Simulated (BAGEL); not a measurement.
# SiHCl2O2 (SMILES [O][Si](O)(Cl)Cl) at ROHF/cc-pVDZ (density fitting with qzvpp-jkfit)

What is the vertical doublet–quartet gap of SiHCl2O2 at ROHF/cc-pVDZ (density fitting with qzvpp-jkfit)? 

The calculation is run with BAGEL 1.2.2.

7 further runs of the same task are left out: 7 that didn't finish. Runs told in other sessions of the task aren't counted.

## 1. The structure to begin with

SiHCl2O2 has 6 atoms, charge 0, and is taken as a doublet. SMILES: `[O][Si](O)(Cl)Cl`. The coordinates come from a PBE0-D4/def2-TZVP relaxation. This is one conformer, not always the lowest.

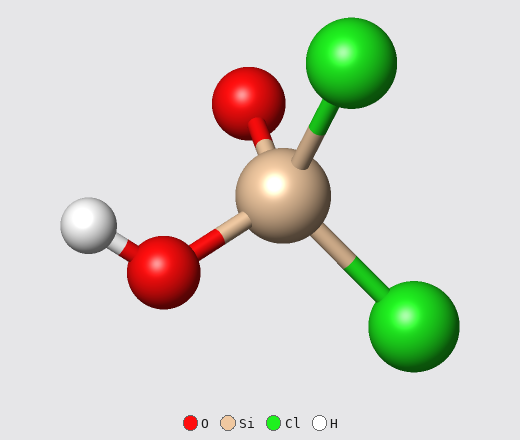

Viewed from a chosen angle; oxygen red, silicon light orange, chlorine green, hydrogen white.

## 2. The energy at ROHF/cc-pVDZ (density fitting with qzvpp-jkfit)

input.json reads:

```json
{ "bagel": [

{
  "title": "molecule",
  "basis": "cc-pvdz.json",
  "df_basis": "qzvpp-jkfit",
  "angstrom": true,
  "geometry": [
    { "atom": "O", "xyz": [      -1.226100,       0.180900,       1.211600 ] },
    { "atom": "Si", "xyz": [      -0.270900,       0.041200,      -0.123700 ] },
    { "atom": "O", "xyz": [       1.051900,      -0.855800,       0.114900 ] },
    { "atom": "Cl", "xyz": [      -1.218400,      -0.789200,      -1.696000 ] },
    { "atom": "Cl", "xyz": [       0.111400,       2.012000,      -0.434200 ] },
    { "atom": "H", "xyz": [       1.594100,      -0.653200,       0.881200 ] }
  ]
},

{
  "title": "rohf",
  "nopen": 1
},

{
  "title": "print",
  "file": "orbitals.molden",
  "orbitals": true
}

]}
```

The basis set cc-pVDZ is read from a file made from the Basis Set Exchange's data (not shown).

Run with:

```console
$ BAGEL_NUM_THREADS=1 BAGEL input.json > input.out
```

What it wrote:

```text
* using 1 threads per process

  ===============================================================
  ===============================================================

  *** Geometry ***

  { "atom" : "O", "xyz" : [     -2.316993,      0.341851,      2.289592 ] },
  { "atom" : "Si", "xyz" : [     -0.511927,      0.077857,     -0.233759 ] },
  { "atom" : "O", "xyz" : [      1.987803,     -1.617228,      0.217130 ] },
  { "atom" : "Cl", "xyz" : [     -2.302442,     -1.491372,     -3.204976 ] },
  { "atom" : "Cl", "xyz" : [      0.210515,      3.802129,     -0.820519 ] },
  { "atom" : "H", "xyz" : [      3.012412,     -1.234369,      1.665227 ] },

  Number of auxiliary basis functions:      556

  Since a DF basis is specified, we compute 2- and 3-index integrals:
    o Being stored without compression. Storage requirement is 0.034 GB

  Number of basis functions:       87
  Number of electrons      :       65

    * METHOD: MOLECULE                             0.28

  *** Open-shell HF ***

  === Nuclear Repulsion ===
   366.8584939860

      * DIIS with orbital gradients will be used.

  === ROHF iteration (cc-pvdz.json) ===
      0      -1357.84221009          0.03703068           0.22
      1      -1357.91078895          0.04085083           0.22
      2      -1357.95266291          0.03456521           0.22
      3      -1358.35312544          0.00639421           0.22
      4      -1358.37889559          0.00302048           0.22
      5      -1358.38597087          0.00124082           0.22
      6      -1358.38721893          0.00042864           0.22
      7      -1358.38743308          0.00022872           0.22
      8      -1358.38746671          0.00018134           0.22
      9      -1358.38751697          0.00015650           0.22
     10      -1358.38757592          0.00013140           0.22
     11      -1358.38764795          0.00010598           0.23
     12      -1358.38768587          0.00009787           0.22
     13      -1358.38770891          0.00009626           0.23
     14      -1358.38773524          0.00009466           0.23
     15      -1358.38776309          0.00009169           0.23
     16      -1358.38791173          0.00007237           0.23
     17      -1358.38805051          0.00007105           0.22
     18      -1358.38805707          0.00004464           0.22
     19      -1358.38808179          0.00006590           0.22
     20      -1358.38810440          0.00007176           0.22
     21      -1358.38810314          0.00003701           0.22
     22      -1358.38810836          0.00002720           0.22
     23      -1358.38811453          0.00001913           0.22
     24      -1358.38812001          0.00001371           0.22
     25      -1358.38812153          0.00001084           0.22
     26      -1358.38812164          0.00000833           0.22
[... 5 lines of this table left out ...]
     32      -1358.38812348          0.00000047           0.22
     33      -1358.38812345          0.00000021           0.22
     34      -1358.38812346          0.00000020           0.22
     35      -1358.38812346          0.00000014           0.22
     36      -1358.38812346          0.00000008           0.21
     37      -1358.38812346          0.00000005           0.22
     38      -1358.38812346          0.00000004           0.22
     39      -1358.38812346          0.00000003           0.24
     40      -1358.38812346          0.00000002           0.22
     41      -1358.38812346          0.00000002           0.22
     42      -1358.38812346          0.00000001           0.22
     43      -1358.38812346          0.00000001           0.22
     44      -1358.38812346          0.00000001           0.22
    * SCF iteration converged.

    * S^2 (ROHF) is 0.7500

    * Permanent dipole moment:
           (   -0.607028,     0.122848,    -0.423309) a.u.

    * METHOD: ROHF                                10.17

    * METHOD: PRINT                                0.01

  ===============================================================
```

Wall time 11 s (1 thread of Arm Neoverse V2, shared host); peak memory 0.14 GiB.

## 3. The quartet, same level

hf.json reads:

```json
{ "bagel": [

{
  "title": "molecule",
  "basis": "cc-pvdz.json",
  "df_basis": "qzvpp-jkfit",
  "angstrom": true,
  "geometry": [
    { "atom": "O", "xyz": [   -1.226100,    0.180900,    1.211600 ] },
    { "atom": "Si", "xyz": [   -0.270900,    0.041200,   -0.123700 ] },
    { "atom": "O", "xyz": [    1.051900,   -0.855800,    0.114900 ] },
    { "atom": "Cl", "xyz": [   -1.218400,   -0.789200,   -1.696000 ] },
    { "atom": "Cl", "xyz": [    0.111400,    2.012000,   -0.434200 ] },
    { "atom": "H", "xyz": [    1.594100,   -0.653200,    0.881200 ] }
  ]
},
{ "title": "rohf", "nopen": 3 },
{ "title": "print", "file": "orbitals.molden", "orbitals": true }

]}
```

The basis set cc-pVDZ is read from a file made from the Basis Set Exchange's data (not shown).

Run with:

```console
$ BAGEL_NUM_THREADS=1 BAGEL hf.json > hf.out
```

What it wrote:

```text
* using 1 threads per process

  ===============================================================
  ===============================================================

  *** Geometry ***

  { "atom" : "O", "xyz" : [     -2.316993,      0.341851,      2.289592 ] },
  { "atom" : "Si", "xyz" : [     -0.511927,      0.077857,     -0.233759 ] },
  { "atom" : "O", "xyz" : [      1.987803,     -1.617228,      0.217130 ] },
  { "atom" : "Cl", "xyz" : [     -2.302442,     -1.491372,     -3.204976 ] },
  { "atom" : "Cl", "xyz" : [      0.210515,      3.802129,     -0.820519 ] },
  { "atom" : "H", "xyz" : [      3.012412,     -1.234369,      1.665227 ] },

  Number of auxiliary basis functions:      556

  Since a DF basis is specified, we compute 2- and 3-index integrals:
    o Being stored without compression. Storage requirement is 0.034 GB

  Number of basis functions:       87
  Number of electrons      :       65

    * METHOD: MOLECULE                             0.28

  *** Open-shell HF ***

  === Nuclear Repulsion ===
   366.8584939860

      * DIIS with orbital gradients will be used.

  === ROHF iteration (cc-pvdz.json) ===
      0      -1357.35772625          0.04034917           0.22
      1      -1357.00100268          0.05628410           0.22
      2      -1355.97624347          0.06700885           0.22
      3      -1357.85394880          0.02118578           0.22
      4      -1357.99159550          0.00937074           0.21
      5      -1358.02589530          0.00324760           0.21
      6      -1358.03557544          0.00131263           0.21
      7      -1358.03996995          0.00102097           0.21
      8      -1358.04431031          0.00102358           0.21
      9      -1358.04888498          0.00076930           0.21
     10      -1358.05234837          0.00050894           0.22
     11      -1358.05332542          0.00047830           0.21
     12      -1358.05429773          0.00028560           0.21
     13      -1358.05471408          0.00023769           0.21
     14      -1358.05483019          0.00017914           0.21
     15      -1358.05501815          0.00012393           0.21
     16      -1358.05501855          0.00009149           0.21
     17      -1358.05506322          0.00006575           0.21
     18      -1358.05506966          0.00004763           0.21
     19      -1358.05507031          0.00003584           0.21
     20      -1358.05507220          0.00002323           0.21
     21      -1358.05507419          0.00001790           0.21
     22      -1358.05507876          0.00001280           0.21
     23      -1358.05508027          0.00001008           0.21
     24      -1358.05508115          0.00000887           0.21
     25      -1358.05508337          0.00000599           0.21
     26      -1358.05508163          0.00000480           0.21
     27      -1358.05508058          0.00000376           0.21
     28      -1358.05508055          0.00000282           0.21
     29      -1358.05508026          0.00000115           0.22
     30      -1358.05508017          0.00000063           0.22
     31      -1358.05508030          0.00000040           0.22
     32      -1358.05508037          0.00000033           0.21
     33      -1358.05508041          0.00000025           0.21
     34      -1358.05508041          0.00000019           0.21
     35      -1358.05508044          0.00000015           0.21
     36      -1358.05508044          0.00000013           0.21
     37      -1358.05508043          0.00000011           0.21
     38      -1358.05508044          0.00000007           0.21
     39      -1358.05508043          0.00000003           0.21
     40      -1358.05508043          0.00000003           0.21
     41      -1358.05508043          0.00000002           0.21
     42      -1358.05508043          0.00000002           0.21
     43      -1358.05508043          0.00000001           0.21
     44      -1358.05508043          0.00000001           0.21
    * SCF iteration converged.

    * S^2 (ROHF) is 3.7500

    * Permanent dipole moment:
           (   -0.143995,    -0.471771,    -1.765148) a.u.

    * METHOD: ROHF                                 9.74

    * METHOD: PRINT                                0.01

  ===============================================================
```

It took 10 s on 1 thread of Arm Neoverse V2, shared host; peak memory 0.14 GiB.

## 4. Outcome

Level: ROHF/cc-pVDZ (density fitting with qzvpp-jkfit).

| quantity | value |
| --- | --- |
| doublet: total energy | -1358.38812 Eh |
| doublet: dipole moment | 1.91 D |
| doublet: ⟨S²⟩ | 0.750 |
| quartet: total energy | -1358.05508 Eh |
| quartet: dipole moment | 4.66 D |
| quartet: ⟨S²⟩ | 3.750 |
| vertical energy of the quartet above the doublet | 9.063 eV |

What this shows: At this shape the quartet lies 9.06 eV (874 kJ/mol) above the doublet.
